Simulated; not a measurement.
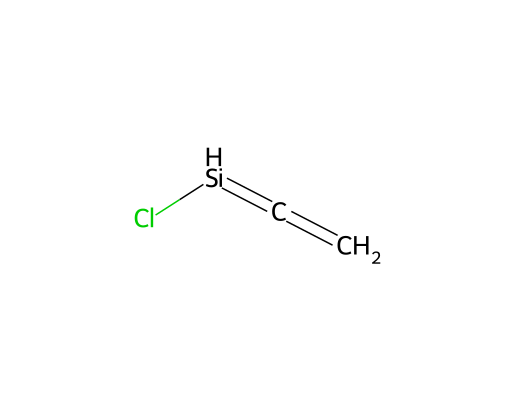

The computed structure is the end point of a PBE0-D4/def2-TZVP optimisation. No frequency run is at hand to confirm it as a minimum. Method: RKS B3LYP-D4/def2-TZVPP.

### What is the dispersion correction?

−25.4 kJ/mol.

Time and hardware: the B3LYP-D4/def2-TZVPP run behind this (7 atoms in its input) needed 1 s of wall time on 2 threads of AMD EPYC 9R45. The host was shared, so the time is rough. The program was a development build.
